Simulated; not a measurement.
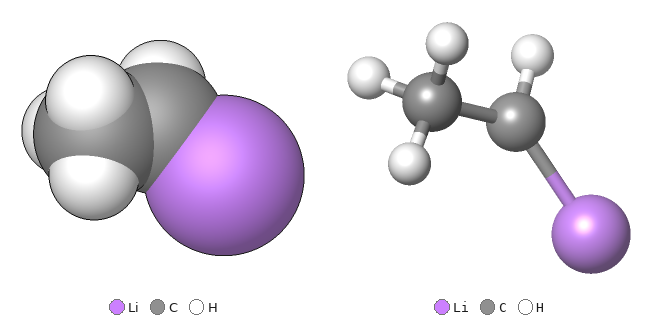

Source: calculation with the program.

Two views of one molecule.

The species is neutral and a spin doublet.

What is the molecular formula?

Answer. C₂H₄Li, 7 atoms: 2 carbon, 4 hydrogen and 1 lithium.

How many sets of symmetry-equivalent atoms are there?

Answer. 6: 1 Li, 1 C, 1 C, 1 H, 1 H, 2 H.

How many bonds of each kind are drawn?

Answer. 4 C–H, 1 C–Li, 1 C–C. Sticks follow a distance rule.

Cost: the PBE0-D4/def2-TZVP run behind this (7 atoms in its input) took 9.5 s of wall time on 2 threads of Arm Neoverse V2. The host was shared with other jobs. The program was a development build.
